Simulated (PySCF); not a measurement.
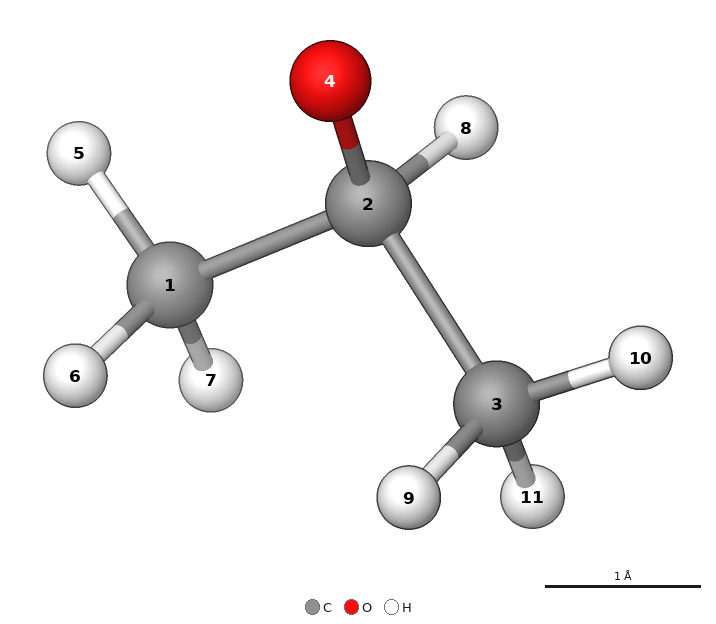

Orthographic view with a scale bar. State: charge −1, singlet. Computed geometry: GFN2-xTB optimisation. No frequency run is at hand to confirm it as a minimum.

Reconstruct the coordinates (Å) as seen: x to the right, y up, z towards the viewer, origin at the mean of the atomic positions.

```xyz
11
C3H7O
C   -1.12   0.13  -0.61
C    0.16   0.66   0.15
C    0.99  -0.64   0.52
O   -0.08   1.45   1.15
H   -1.71   0.98  -0.95
H   -1.73  -0.45   0.07
H   -0.86  -0.48  -1.48
H    0.79   1.15  -0.70
H    0.42  -1.24   1.22
H    1.92  -0.34   1.00
H    1.22  -1.23  -0.37
```

The TDDFT CAM-B3LYP/def2-SVPD run behind this (11 atoms in its input) took 8.6 s of wall time on one thread (processor not recorded).
